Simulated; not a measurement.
**Band-structure calculation of Al2W2O**

System: Al2W2O (P6/mmm, 5 atoms in the cell).
Method: DFT PBE, scalar-relativistic, plane waves, PAW, no spin polarisation.

The structure was made by a generator, so it may or may not be a known phase. Figures and captions count atoms from 1; the log counts them from 0 in places.

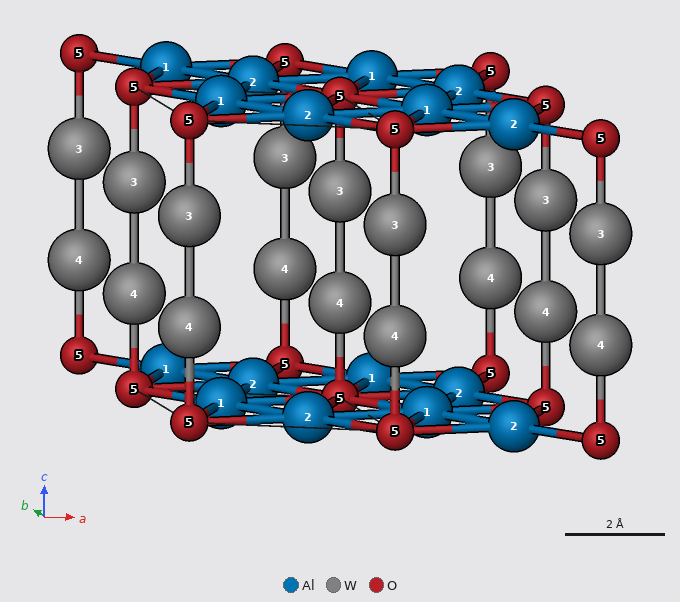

**Figure 1.** The input geometry (ball-and-stick view of the cell of the calculation, repeated 2 × 2 × 1, seen slightly off an axis; atoms are numbered from 1 in the order of the input). An atom can appear more than once, as a periodic image. Near neighbours in the periodic cell (some may lie outside the picture): Al has 3 Al at 2.50 Å and 3 O at 2.50 Å; W has 1 O at 1.96 Å and 1 W at 2.29 Å; O has 6 Al at 2.50 Å and 2 W at 1.96 Å.

**Input**
```yaml
crystal:
  lattice:
    - [4.3225925087, 0.0, 0.0]
    - [-2.1612962544, 3.7434749228, 0.0]
    - [0.0, 0.0, 6.2140436858]
  atoms:
    - { symbol: Al, position: [0.3333333333, 0.6666666667, 0.0] }
    - { symbol: Al, position: [0.6666666667, 0.3333333333, 0.0] }
    - { symbol: W, position: [0.0, 0.0, 0.6843354404] }
    - { symbol: W, position: [0.0, 0.0, 0.3156645596] }
    - { symbol: O, position: [0.0, 0.0, 0.0] }
basis:
  ecutwfc: 420
kpoints:
  mp_grid: { grid: [12, 12, 6] }
  band_path:
    path:
      - [[0.0, 0.0, 0.0], [0.5, 0.0, 0.0], [0.33333333, 0.33333333, 0.0], [0.0, 0.0, 0.0], [0.0, 0.0, 0.5], [0.5, 0.0, 0.5], [0.33333333, 0.33333333, 0.5], [0.0, 0.0, 0.5]]
      - [[0.5, 0.0, 0.5], [0.5, 0.0, 0.0]]
      - [[0.33333333, 0.33333333, 0.5], [0.33333333, 0.33333333, 0.0]]
    npoints: 14
hamiltonian:
  xc: pbe
scf:
  occupations: { method: gaussian, width: 0.1 }
  n_extra_bands: 12
output:
  forces: true
  stress: true
  eigenvalues: true
  populations: true
  dos: { projected: true, de: 0.02, nscf_kmesh: { grid: [15, 15, 8] } }
  bader: true
  write_density: true
  write_potential: true
  elf: true
  volumetric_format: npy
```

Run on 1 thread of INTEL XEON PLATINUM @ 2.10GHz (Emerald Rapids), 24 GiB of memory available, shared host.

Run as:
```bash
dft run input.yaml --threads 1 --pin off --max-ram 2560MiB --backend cpu --events-out ev --progress --plain --runs-dir out
```

**Output**
```
scf.n_extra_bands = 12 over 20 filled bands (N_el = 40.0): the run solves 32 bands
Engine: dft, x86_64-unknown-linux-gnu
Pseudopotentials: kind: paw
Pseudopotential: Al, paw, valence charge 3, recommended cutoff 420 eV (normal), Al.paw
Pseudopotential: W, paw, valence charge 14, recommended cutoff 420 eV (normal), W.paw
Pseudopotential: O, paw, valence charge 6, recommended cutoff 420 eV (normal), O.paw
Functional definition: PBE
  parameter kappa = 0.804
  parameter beta = 0.06672455060314922
  exchange = pbe_x(kappa = kappa, mu = beta*pi^2/3)
  correlation = pbe_c(beta = beta)
Crystal: 5 atoms, lattice volume = 100.553 Å³
Basis set: ecut = 420 eV, 1959 PW (Γ), exchange–correlation on 60×60×90 points (8 copies of the dense FFT grid, shifted against one another)
Bands: 32, of which v1, the nominal top of the filled ones, is band 20 counted from 1 (19 counted from 0)
Symmetry: 24 space group operations
Space group: P6/mmm (ITA 191), of the structure as read, at distance tolerance 4.7e-5 Å
k-points: 76 of 864
Non-local potential: Al, projectors of the file, l = 0: 2, l = 1: 2, l = 2: 1
Non-local potential: W, projectors of the file, l = 0: 3, l = 1: 2, l = 2: 2, l = 3: 1
Non-local potential: O, projectors of the file, l = 0: 2, l = 1: 2, l = 2: 1
PAW form: soft (Blöchl's): semilocal exchange-correlation on the pseudo side does not see the compensation charge
PAW one-centre angular grid: Al, 110 points (default); XC on 64 Gauss nodes
PAW one-centre angular grid: W, 590 points (default); XC on 64 Gauss nodes
PAW one-centre angular grid: O, 110 points (default); XC on 64 Gauss nodes
Initial density: superposition of atomic densities (neutral atoms: chi_scale 0, normalization atom), corrected by the library's trained network
Initial wavefunctions: pseudopotential atomic-orbital guess
Functional: x = pbe(κ = 0.804, μ = 0.2195149727645171), c = pbe(β = 0.06672455060314922)
SCF iter   1: F=—  HF=-22402.205980 eV  |F-HF|=—  |Δ(HF+E_count)|=         —  Δρ=1.42e-2  dr2=2.86e-1  ethr=1.77e-3  ⟨swp⟩=6.1  Hψ=11591  notcnv=0  defer=38
preconditioner: auto → Kerker (q_TF=auto, 2.340 Å⁻¹)  [metal: Δε(μ)=0.029 eV  Ē_g=6.920 eV  σ=0.100 eV  W_gap=0.16  n_scr=22 (ndim 8)  ℏωp=17.4 eV  f_vac=0.000  D(μ)=4.60/eV (n_scr^D=34)]
SCF iter   2: F=—  HF=-22402.177893 eV  |F-HF|=—  |Δ(HF+E_count)|=   2.81e-2  Δρ=7.36e-3  dr2=9.13e-2  ethr=7.16e-4  ⟨swp⟩=1.0  Hψ=3040  notcnv=0  defer=54
SCF iter   3: F=—  HF=-22402.168203 eV  |F-HF|=—  |Δ(HF+E_count)|=   9.69e-3  Δρ=1.06e-3  dr2=1.33e-3  ethr=2.28e-4  ⟨swp⟩=1.9  Hψ=2388  notcnv=0  defer=54
SCF iter   4: F=—  HF=-22402.168179 eV  |F-HF|=—  |Δ(HF+E_count)|=   2.33e-5  Δρ=2.97e-4  dr2=2.18e-4  ethr=3.33e-6  ⟨swp⟩=2.3  Hψ=3036  notcnv=0  defer=54
SCF iter   5: F=—  HF=-22402.168155 eV  |F-HF|=—  |Δ(HF+E_count)|=   2.45e-5  Δρ=6.54e-5  dr2=1.03e-5  ethr=5.46e-7  ⟨swp⟩=2.0  Hψ=2407  notcnv=0  defer=54
SCF iter   6: F=—  HF=-22402.168165 eV  |F-HF|=—  |Δ(HF+E_count)|=   1.05e-5  Δρ=2.39e-5  dr2=1.35e-6  ethr=2.57e-8  ⟨swp⟩=2.3  Hψ=3038  notcnv=0  defer=66
SCF iter   7: F=-22402.168165 eV  HF=-22402.168165 eV  |F-HF|=3.06e-8  |Δ(HF+E_count)|=   7.32e-8  Δρ=5.51e-6  dr2=6.39e-8  ethr=2.50e-10  ⟨swp⟩=13.2  Hψ=17660  notcnv=0
SCF 1 converged in 7 iterations: F = -22402.168165 eV  dr2 = 6.39e-8
  greatest PAW one-centre occupation: 0.999 electrons in one spin orbital (limit 2), on the W atom at site 3 (counted from 0), in its partial waves of l = 0
NSCF: frozen V_eff on 129 k-points
NSCF: frozen V_eff on 135 k-points
SCF converged after 7 iterations
Free energy (F): -22402.168165 eV
Harris-Foulkes:  -22402.168165 eV  (|F-HF|=3.06e-8)
Internal energy: -22402.144296 eV  (E = F + TS)
E sigma→0 (E₀):  -22402.156231 eV
Entropy (-TS):   -0.023869 eV (-4.774 meV/atom)
Fermi energy:    9.126151 eV
--- Per-component energies (eV) ---
  E_band       = -511.252652
  E_kinetic    = 1112.884408
  E_local      = -3273.744649  (includes V_loc(G=0)·N_el)
  E_nonlocal   = 77.846077
  E_hartree    = 1242.048233
  E_xc         = -678.018842
  E_vxc        = -617.580361  (∫ρ·V_xc dr)
  E_paw        = -18219.247873  (= ΣΔE_a)
  E_vpaw       = -294.759371  (= ΣTr[D̂ρ^β])
  E_aug_tail   = 0.002253  (compensation charges beyond the density's cutoff)
  E_ewald      = -2663.913903
  E_smearing   = -0.023869  (= −TS)
  E_closure    = 0.000000  (closes the sum)
  Σ components = -22402.168165   (vs F -22402.168165, Δ=0.00e0)
--- Forces (eV/Å), atoms counted from 1 ---
  atom   1  Al     0.00000000     0.00000000     0.00000000
  atom   2  Al    -0.00000000    -0.00000000     0.00000000
  atom   3  W      0.00000000     0.00000000    -0.00012990
  atom   4  W     -0.00000000     0.00000000     0.00012990
  atom   5  O      0.00000000    -0.00000000     0.00000000
  max |Σ_I F_I| component: 3.70e-17 eV/Å
--- Stress (GPa, compression-positive) ---
       -0.041006       0.000000       0.000000
        0.000000      -0.041006       0.000000
        0.000000       0.000000       0.030099
  P = ⅓ Tr σ = -0.0173 GPa (-0.173 kbar)
--- Band table (eV; the first three rows and the last of 76) ---
  k-point 0: bands = ["-65.1443", "-64.9231", "-30.3301", "-29.4026", "-29.4026", "-29.1605", "-29.1605", "-28.4595", "-11.4019", "1.7556", "1.9898", "2.3333", "2.3333", "5.8439", "6.9685", "7.2840", "7.2840", "8.2977", "8.4520", "8.4520", "9.2609", "9.2609", "10.6249", "10.6249", "10.7085", "10.7085", "11.8033", "14.7439", "15.2402", "15.5096", "15.5096", "18.2085"]
  k-point 1: bands = ["-65.1443", "-64.9232", "-30.3214", "-29.4022", "-29.4022", "-29.1609", "-29.1609", "-28.4725", "-11.3595", "1.6266", "1.8069", "2.3735", "2.3735", "5.4049", "7.3555", "7.3555", "7.6218", "8.0540", "8.0540", "8.8801", "8.9906", "8.9906", "10.8750", "10.8750", "11.2465", "11.2465", "11.8295", "14.1253", "15.1075", "15.5422", "15.5422", "18.0607"]
  k-point 2: bands = ["-65.1442", "-64.9232", "-30.3036", "-29.4012", "-29.4012", "-29.1619", "-29.1619", "-28.4988", "-11.2729", "1.0416", "1.8902", "2.4585", "2.4585", "4.8616", "7.4873", "7.4873", "7.5558", "7.5558", "8.5163", "8.5163", "8.8301", "9.9079", "11.2560", "11.2560", "11.8851", "12.1498", "12.1498", "12.9604", "14.8649", "15.6649", "15.6649", "17.4761"]
  k-point 75: bands = ["-65.1441", "-64.9232", "-30.2937", "-29.4055", "-29.4055", "-29.1664", "-29.1664", "-28.5111", "-11.1469", "0.9464", "0.9678", "0.9678", "6.7337", "6.7337", "6.7629", "6.7629", "7.3742", "7.4302", "7.4302", "8.2879", "10.2728", "10.2728", "10.4885", "10.4885", "10.7180", "12.1218", "12.7705", "12.7705", "15.9113", "15.9113", "16.6257", "16.6257"]
--- Löwdin populations: 5 sites ---
  site symbol       q [e]
     0     Al      3.1652
     1     Al      3.1652
     2      W     13.4335
     3      W     13.4335
     4      O      6.5697
  spilling = 0.005825 (of n_electrons = 40.000000)
--- Bader charges: 5 sites ---
  site symbol  charge [e]  shift [e]
     0     Al      0.2538     0.0017
     1     Al      0.2538     0.0017
     2      W      0.4419     0.0005
     3      W      0.4418     0.0005
     4      O     -1.3914     0.0024
  estimated error of the sums over rays = 6.2e-4 e
```

**File bader_charges.tsv**
```
# site	symbol	x_ang	y_ang	z_ang	partial_charge_e	electrons	volume_ang3	relative_density_drop	shared_charge_e	partial_wave_shift_e
# quadrature_error_electrons = 6.2e-4
0	Al	0.0000	2.4956	0.0000	0.25384	12.74616	17.39	-	0.25384	0.00168
1	Al	2.1613	1.2478	0.0000	0.25384	12.74616	17.39	-	0.25384	0.00168
2	W	0.0000	0.0000	4.2525	0.44185	73.55815	27.82	-	0.44185	0.00049
3	W	0.0000	0.0000	1.9616	0.44184	73.55816	27.82	-	0.44184	0.00049
4	O	0.0000	0.0000	0.0000	-1.39137	9.39137	10.12	-	-1.39137	0.00239
```

**File populations.tsv**
```
# site	symbol	l	j	q
# orbitals = lowdin
# n_electrons = 40.000000
# spilling = 0.005825
0	Al	0_3S	-	0.979875
0	Al	1_3P	-	2.185317
1	Al	0_3S	-	0.979875
1	Al	1_3P	-	2.185317
2	W	0_5S	-	1.955795
2	W	0_6S	-	0.744139
2	W	1_5P	-	5.970460
2	W	2_5D	-	4.763070
3	W	0_5S	-	1.955795
3	W	0_6S	-	0.744139
3	W	1_5P	-	5.970460
3	W	2_5D	-	4.763070
4	O	0_2S	-	1.792199
4	O	1_2P	-	4.777478
```

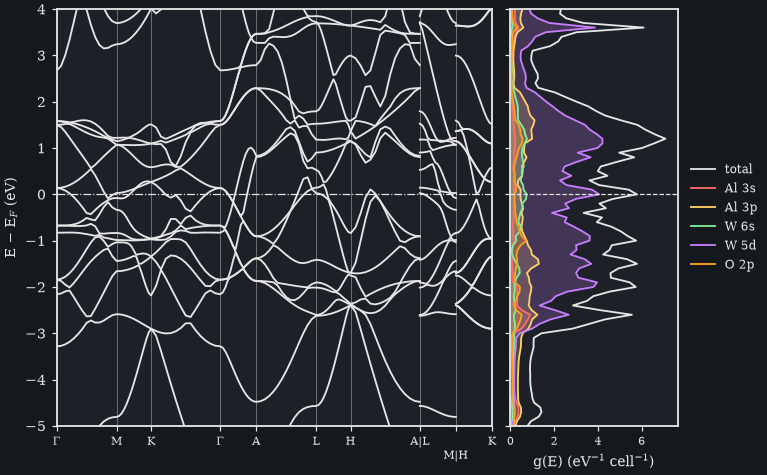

**Figure 2.** Band structure along Γ–M–K–Γ–A–L–H–A|L–M|H–K and density of states (projected on Löwdin-orthogonalised atomic shells), with energies from the Fermi level. Bands cross the Fermi level: a metal at this level of theory.

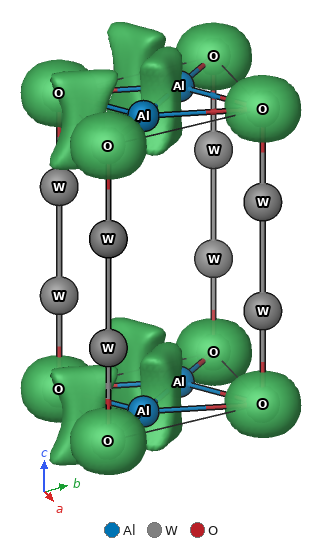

**Figure 3.** Isosurface of the ELF at 0.7 (green), seen slightly off an axis. Only the valence region is drawn (cores and ρ < 0.01 e/Å³ removed). Sticks mark near contacts. The outline is the cell set on symmetry axes. Profiles from the grid: W–O (1.96 Å): the ELF peaks at about 0.80 in the valence shell of O, 0.6 Å from its nucleus, and drops to about 0.25 between the two atoms (a polar contact without a shared pair, in a metal). W–W (2.29 Å): the ELF is about 0.20 at the midpoint (no localised pair between them). In a PAW calculation such maps are meaningful between the atoms, not at the nuclei.

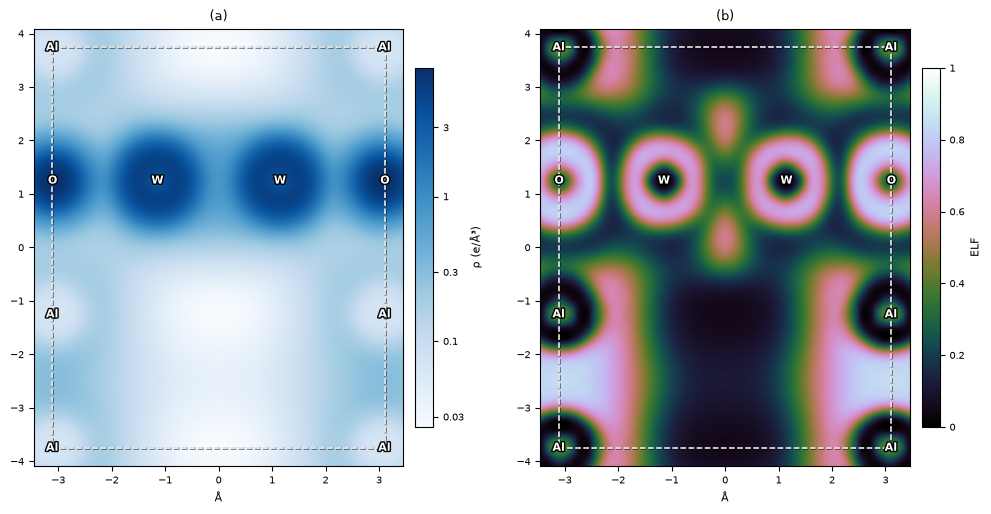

**Figure 4.** (a) valence charge density (pseudo); (b) electron localisation function on the (110) plane of the conventional cell. W–O (1.96 Å): ρ is about 1 e/Å³ halfway; the ELF peaks at about 0.80 in the valence shell of O, 0.6 Å from its nucleus, and drops to about 0.25 between the two atoms; a polar contact without a shared pair, in a metal. W–W (2.29 Å): ρ is about 0.81 e/Å³ halfway; the ELF is about 0.20 at the midpoint; no shared electron pair. Al–Al (2.50 Å): ρ is about 0.3 e/Å³ halfway; the ELF peaks at about 0.85 between the atoms (localised, shared-pair bonding). Away from the nuclei the density in this plane falls to 0.03 e/Å³ at its lowest. The strong features right at W lie inside the PAW spheres (semicore, d or f shells) and say nothing about bonding.

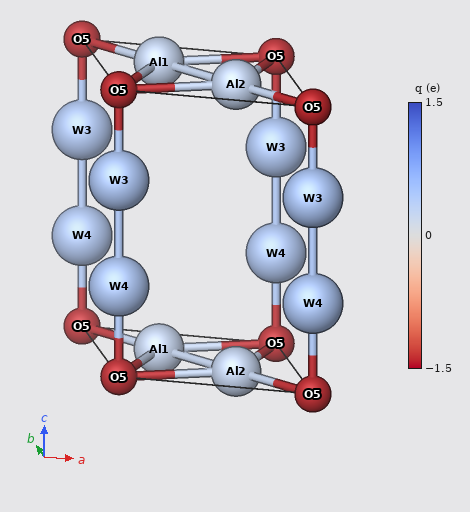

**Figure 5.** Bader charges, as the colour of each atom (ball-and-stick view of the cell of the calculation, seen slightly off an axis; atoms are numbered from 1 in the order of the input). By element: Al +0.25, W +0.44 and O −1.39 e.

**Key numbers**

```tsv
quantity	value
outcome	converged
space group (tolerance 0.01 Å)	P6/mmm (191)
electrons treated	40
free energy	−22402.1682 eV
Fermi energy	9.126 eV
gap on the k-point mesh	none (metallic)
pressure	−0.02 GPa
largest force (length of the vector)	under 0.001 eV/Å
wall time	82 s
peak memory	0.57 GiB
```

Spin–orbit coupling is left out, which matters for W.
